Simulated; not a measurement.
BH₂OF₃: several calculations on one system

## 1. Relaxation

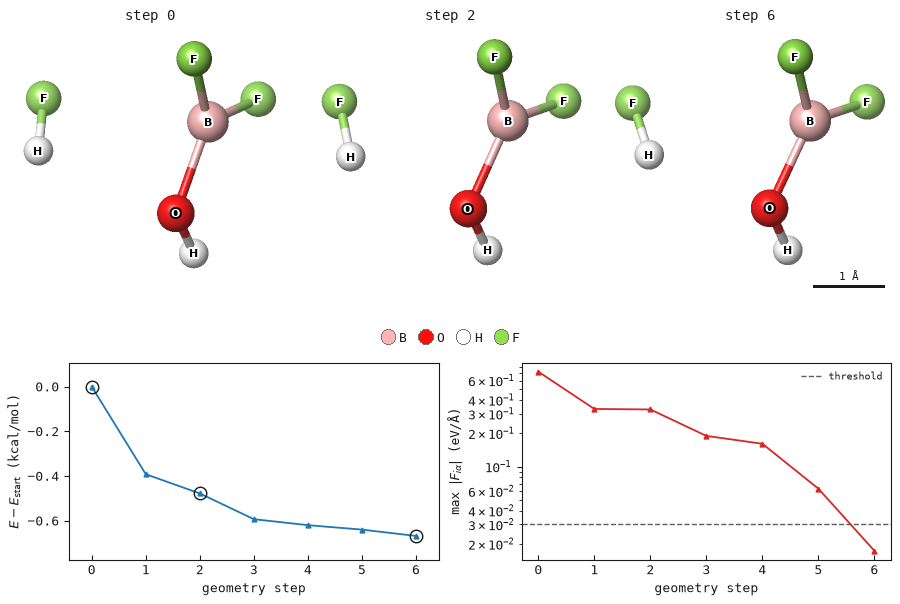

Frames of a relaxation of BH2OF3, marked on the history of the run. A ball-and-stick model, seen at a tilt.

The run was meant to prepare an end point of a later path (reaction) calculation, from a guessed geometry; whether the relaxed structure still is that end point isn't judged here.

These are results of an electronic-structure code, RKS B3LYP/6-31G*, not measurements.

Input file:
```yaml
crystal:
  periodic: [false, false, false]
  atoms:
    - { symbol: B, position_ang: [-0.059577, -0.252305, 0.113694] }
    - { symbol: O, position_ang: [-0.050548, -0.411207, 1.489883] }
    - { symbol: H, position_ang: [-0.953911, -0.503431, 1.827308] }
    - { symbol: F, position_ang: [1.095213, -0.185522, -0.521588] }
    - { symbol: F, position_ang: [-1.195126, -0.275799, -0.573529] }
    - { symbol: F, position_ang: [0.016248, 2.194141, 0.717379] }
    - { symbol: H, position_ang: [0.3613, 1.756323, 1.464955] }
basis:
  gaussian: { orbitals: "6-31G*" }
hamiltonian:
  xc: b3lyp
relax:
  f_tol: 0.03
  max_steps: 50
output:
  orbitals: {}
```

Command:
```bash
dft run input.yaml --threads 1 --pin off --max-ram 2048MiB --backend cpu --events-out ev --progress --plain --runs-dir out
```

Describe the path.

The energy falls by 0.67 kcal/mol in 6 geometry steps. The largest force component goes from 0.72 to 0.017 eV/Å. F6 moves most after the best rigid fit: 0.17 Å. By element the largest moves are F 0.17 Å, H 0.16 Å, O 0.13 Å, B 0.04 Å. Near-neighbour distances that change, for instance: B1–O2 1.385 → 1.370 Å, F6–H7 0.933 → 0.943 Å. The run took 20 s on 1 thread of Arm Neoverse V1, on a shared host, peak memory 0.14 GiB. From step 0 to 2: H7 moves most (0.19 Å), energy −0.48 kcal/mol. From step 2 to 6: F6 moves most (0.10 Å), energy −0.19 kcal/mol.

```tsv
step	E − E(0), kcal/mol	largest force component, eV/Å
0	0.00	0.7217
1	-0.39	0.3324
2	-0.48	0.3288
3	-0.59	0.1897
4	-0.62	0.1609
5	-0.64	0.0632
6	-0.67	0.0173
```

Limits of the set-up: the start holds two separate molecules, 2.2 Å apart at their closest, whose relative position is a soft coordinate and is computed without a dispersion correction.

## 2. Relaxation

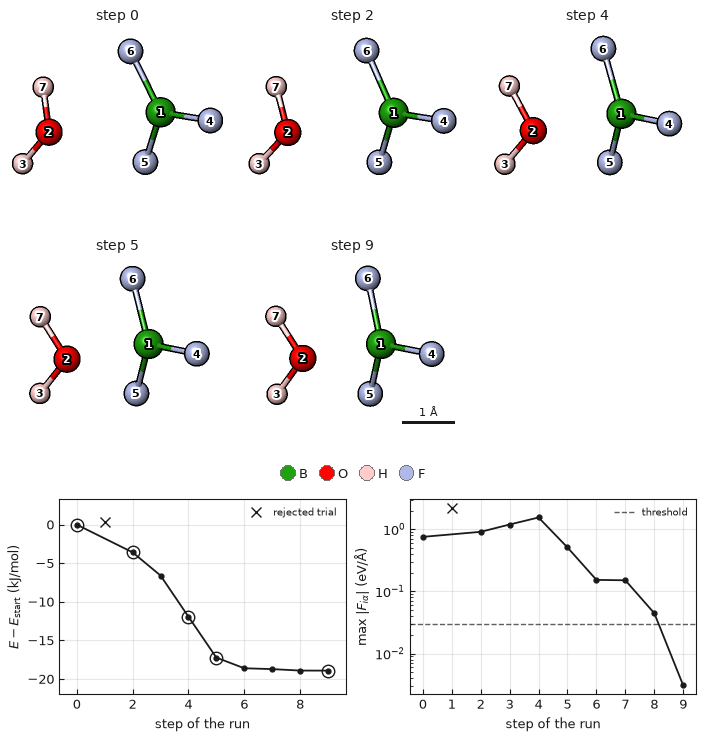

Frames of a relaxation of BH$_{2}$OF$_{3}$, marked on the history of the run. The picture is a ball-and-stick view, seen at a tilt.

The run was meant to prepare an end point of a later path (reaction) calculation, from a guessed geometry; whether the relaxed structure still is that end point isn't judged here.

All numbers below come from RKS B3LYP/6-31G*.

Input file:
```yaml
crystal:
  periodic: [false, false, false]
  atoms:
    - { symbol: B, position_ang: [0.068085, 0.435108, -0.438709] }
    - { symbol: O, position_ang: [-0.016502, -0.062043, 2.113784] }
    - { symbol: H, position_ang: [-0.933328, -0.349897, 2.256168] }
    - { symbol: F, position_ang: [1.16352, -0.176278, -0.835518] }
    - { symbol: F, position_ang: [-1.117365, -0.109321, -0.649566] }
    - { symbol: F, position_ang: [0.136163, 1.667076, 0.047942] }
    - { symbol: H, position_ang: [-0.086974, 0.917555, 2.023999] }
basis:
  gaussian: { orbitals: "6-31G*" }
hamiltonian:
  xc: b3lyp
relax:
  f_tol: 0.03
  max_steps: 50
```

Launched with:
```bash
dft run input.yaml --threads 1 --pin off --max-ram 2048MiB --backend cpu --events-out ev --progress --plain --runs-dir out
```

Q: Describe the path.

A: The atom that moves furthest after the best rigid fit is O2 (0.43 Å). Largest moves by element: O 0.43 Å, H 0.40 Å, B 0.31 Å, F 0.31 Å. Some distances before and after: B1–O2 2.602 → 1.859 Å, B1–F5 1.321 → 1.352 Å, B1–F6 1.326 → 1.352 Å, B1–F4 1.316 → 1.337 Å. Bond angles that change, for instance: F4–B1–F5 120.5° → 117.6°, H3–O2–H7 103.9° → 106.3°, F5–B1–F6 119.2° → 116.9°. After 8 accepted moves (9 points after the start) the energy has fallen by 18.9 kJ/mol. The largest force component goes from 0.76 to 0.0031 eV/Å. The line search rejected the trial step at point 1 of the run, counted from 0. Cost: 28 s on 1 thread of Arm Neoverse V1, on a shared host, peak memory 0.14 GiB. From step 0 to 2: O2 moves most (0.08 Å), energy −3.59 kJ/mol. From step 2 to 4: O2 moves most (0.23 Å), energy −8.33 kJ/mol. From step 4 to 5: H3 moves most (0.12 Å), energy −5.30 kJ/mol. From step 5 to 9: B1 moves most (0.06 Å), energy −1.69 kJ/mol.

## 3. Path

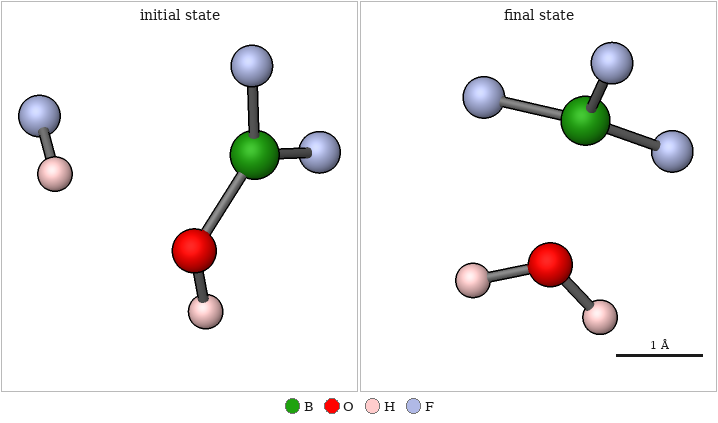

The two relaxed end points of a path for BH2OF3. Style: ball-and-stick. Shown face on.

The calculation used RKS B3LYP/6-31G*.

Settings: 5 movable images; climbing image; force threshold 0.05 eV/Å; iteration limit 60.

Start:
```xyz
7

B    -0.0625   -0.2763    0.0879
O    -0.0497   -0.2895    1.4575
H    -0.9416   -0.4043    1.8198
F     1.0824   -0.1819   -0.5572
F    -1.1961   -0.4187   -0.5874
F     0.0789    2.2883    0.8440
H     0.3023    1.6046    1.4534
```

End:
```xyz
7

B     0.0076    0.4061   -0.1325
O     0.0385    0.0303    1.6882
H    -0.8175   -0.3921    1.8763
F     1.1136   -0.2110   -0.5625
F    -1.1823   -0.1641   -0.4276
F     0.0353    1.7556   -0.0525
H     0.0184    0.8974    2.1287
```

Question: Predict the minimum-energy path and its barrier.

Answer: The highest point, image 3, lies 47.7 kJ/mol above the start and 99.8 kJ/mol above the end; the end is at −52.1 kJ/mol relative to the start. Breaking: B1–O2 (1.37 → 1.50 at the top → 1.86 Å), F6–H7 (0.94 → 1.12 at the top → 2.34 Å). Forming: B1–F6 (2.68 → 1.66 at the top → 1.35 Å), O2–H7 (1.93 → 1.30 at the top → 0.97 Å). The band converged in 8 iterations. The largest component of the band force went from 5.3 to 0.04 eV/Å. The climbing image converged on the top of the path. Its vibrational analysis gives one imaginary mode (929i cm⁻¹), as a transition state must have.

Energies of the converged images:

```csv
image,path (Å),E (kJ/mol)
0,0.00,0.0
1,0.37,2.8
2,0.74,19.8
3,1.11,47.7
4,1.46,-1.6
5,1.80,-43.4
6,2.15,-52.1
```

The geometry at the top of the path:

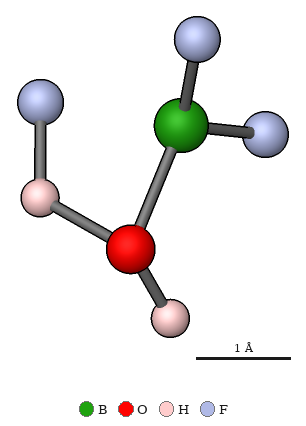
